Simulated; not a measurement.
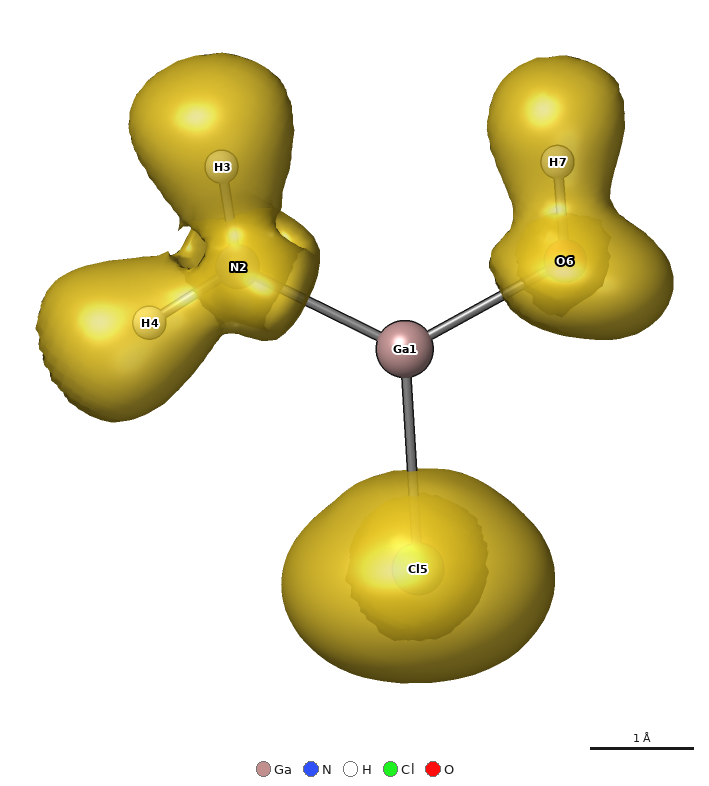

*ClGaH$_{3}$NO. Isosurface of the electron localisation function at 0.75 (yellow), seen across its widest extent. Only the valence region is drawn (cores and ρ < 0.01 e/Å³ removed).*

The calculation used RKS B3LYP/def2-SVP.

Input file:

```
crystal:
  periodic: [false, false, false]
  atoms:
    - { symbol: Ga, position_ang: [0.0, 0.0, 0.0] }
    - { symbol: "N", position_ang: [0.0, 0.0, 1.93] }
    - { symbol: H, position_ang: [-0.877, -0.2713, 2.46] }
    - { symbol: H, position_ang: [0.877, 0.2713, 2.46] }
    - { symbol: Cl, position_ang: [1.9398, 0.0, -1.12] }
    - { symbol: O, position_ang: [-1.5501, 0.0, -0.895] }
    - { symbol: H, position_ang: [-2.0598, -0.8467, -0.6865] }
basis:
  gaussian: { orbitals: def2-SVP }
hamiltonian:
  xc: b3lyp
relax:
  f_tol: 0.02
  max_steps: 40
output:
  orbitals: {}
```

Launched as:

```sh
dft run input.yaml --threads 1 --pin off --max-ram 2048MiB --backend cpu --events-out ev --progress --plain --runs-dir out
```

The fields are those of the run's last geometry, not of the input's.

Identify the bonds, lone pairs and shells in this picture.

Answer. At this value the surface marks out one region wrapped around Cl (its valence shell), one joined region spread over several atoms (H, N), in which their bonds and any lone pairs are merged and one joined region spread over several atoms (H, O), in which their bonds and any lone pairs are merged.

Values along some short contacts:
Ga–O (1.78 Å): the ELF peaks at about 0.85 in the valence shell of O, 0.6 Å from its nucleus, and is about 0.25 at the midpoint. Ga–N (1.81 Å): the ELF peaks at about 0.85 in the valence shell of N, 0.7 Å from its nucleus, and is about 0.30 at the midpoint.

Timing: the B3LYP/def2-SVP relaxation behind this (7 atoms in its input) needed 24 s of wall time on one thread of Intel Xeon 6975P-C (Granite Rapids), with a peak memory of 0.22 GiB. The host was shared, so the time is rough. The program was a development build.
